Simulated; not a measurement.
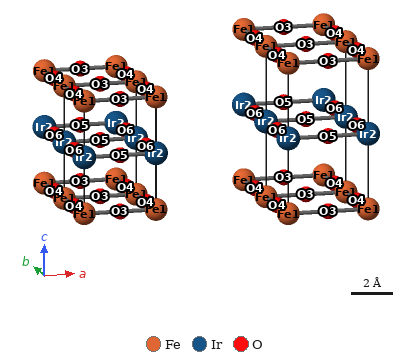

Two geometries of crystalline FeIrO$_{4}$ (a generated structure, set up in P4/mmm) (coarse preliminary run), drawn at one scale. One is the start of a relaxation, the other its converged end. A ball-and-stick model of the cell of the calculation, repeated 1 × 2 × 1 with one cell outlined, seen slightly off an axis.

These are results of DFT PBE+D3(BJ), scalar-relativistic, plane waves, PAW, not measurements. (plane-wave cutoff 420 eV; k-point mesh 4 × 4 × 2; occupations gaussian; smearing width 0.1 eV; collinear spin; cell and atoms relaxed; force threshold 0.04 eV/Å; at most 70 steps)

> Which of the two is the end point?

The left one is the relaxed one. Over 11 accepted moves (16 points after the start) the energy falls by 592 meV per atom. All forces vanish by symmetry, so only the cell relaxes. The pressure goes from −22.01 to −0.15 GPa. The line search rejected the trial steps at points 9, 14 of the run. The SCF was repeated 3 times at an unchanged geometry on a basis and grid sized afresh for the cell, which shifted the energy by 5.2 meV per atom at most. No atom moves by more than 0.005 Å relative to the cell. The drawn cell changes as follows: a = b 4.074 → 3.659 Å (−10.2 %), c 7.560 → 5.657 Å (−25.2 %); the volume changes by −39.7 %. Among the contacts that change: Fe1–O3 2.037 → 1.829 Å, Ir2–O5 2.037 → 1.829 Å. The space group stays P4/mmm (No. 123). The run may lie on a higher electronic state than the lowest, so the end point isn't shown to be the ground-state structure. Cost: 6.2 min on 1 thread of Intel(R) Xeon(R) Processor @ 2.50GHz (Skylake/Cascade Lake), with other jobs on the host, peak memory 0.62 GiB.

Limits of the set-up: the k-point mesh is coarse for a cell with partly filled bands.
